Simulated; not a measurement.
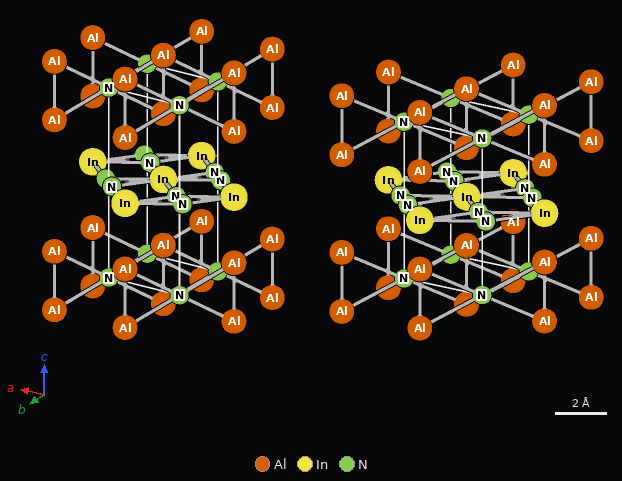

Two geometries of solid Al$_{2}$InN$_{3}$ (a generated structure, set up in Cmmm) (coarse preliminary run), drawn at one scale. One is the start of a relaxation, the other its converged end. Style: ball-and-stick. Shown: the cell of the calculation, from a free direction.

Method: DFT PBE, scalar-relativistic, plane waves, PAW. (plane-wave cutoff 420 eV; k-point mesh 4 × 4 × 4; occupations gaussian; smearing width 0.1 eV; collinear spin; cell and atoms relaxed; force threshold 0.04 eV/Å; at most 70 steps)

### Which geometry has the lower energy?

The left one is the relaxed one. Over 11 accepted moves (14 points after the start) the energy falls by 1169 meV per atom. The largest force component goes from 11 to 0.04 eV/Å. The pressure goes from 15.89 to −0.05 GPa. The line search rejected the trial step at point 2 of the run. The SCF was repeated twice at an unchanged geometry on a basis and grid sized afresh for the cell, which shifted the energy by 22.3 meV per atom at most. The largest moves relative to the cell, 0.27 Å, are those of Al atoms. Largest moves by element: Al 0.27 Å, N 0.13 Å. In stays in place. The drawn cell changes as follows: a = b 3.977 → 3.850 Å (−3.2 %), c 6.500 → 7.880 Å (+21.2 %), γ 100.4° → 109.5°; the volume changes by +8.9 %. Near-neighbour distances that change, for instance: Al–In 2.026 → 2.727 Å, In–N 2.642 → 2.303 Å, Al–N 2.824 → 2.532 Å, N–N 1.420 → 1.201 Å. The space group stays Cmmm (No. 65). The program noted that the starting moments weren't kept. The run may lie on a higher electronic state than the lowest, so the end point isn't shown to be the ground-state structure. Cost: 6 min on 1 thread of Intel(R) Xeon(R) Processor @ 2.50GHz (Skylake/Cascade Lake), with other jobs on the host, peak memory 0.46 GiB.

Limits of the set-up: the k-point mesh is coarse for a cell with partly filled bands.
